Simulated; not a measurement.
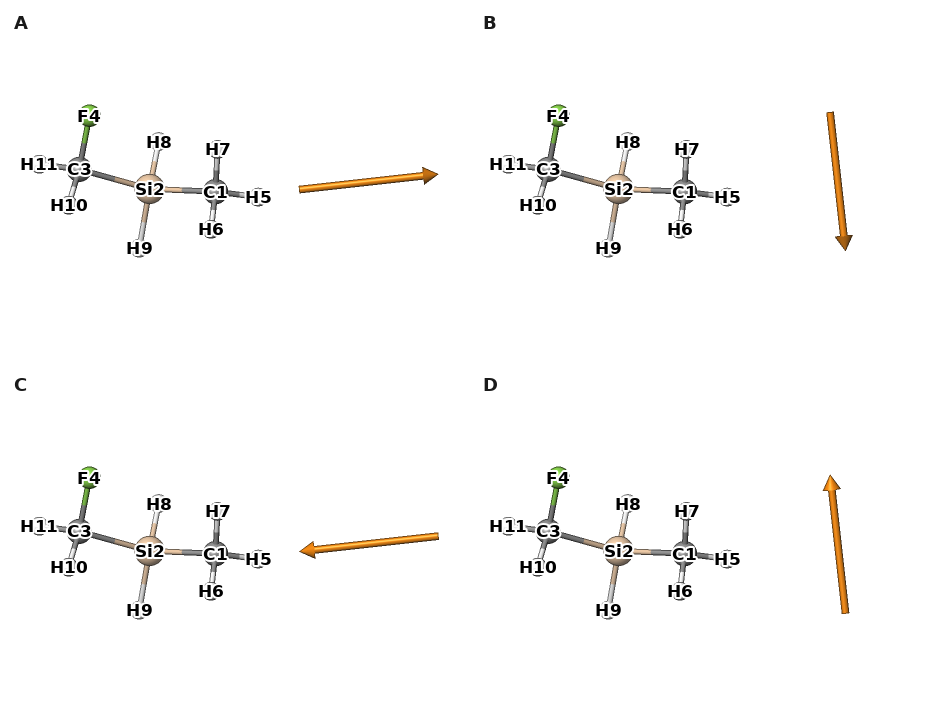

The same molecule four times, each with an arrow. Computed geometry: PBE-D4/def2-SVP optimisation. No frequency run is at hand to confirm it as a minimum. Level of theory: RKS PBE-D4/def2-SVP.

Question: Which arrow points along the dipole moment, from the negative to the positive end?

Answer: B. The dipole moment is 1.24 D; it points from the side of F4 to the side of H9 (the outermost atoms at the two ends).

The run behind this (11 atoms in its input) took 11 s of wall time on 2 threads of Arm Neoverse V1. The host was shared, so the time is rough. The program was a development build.
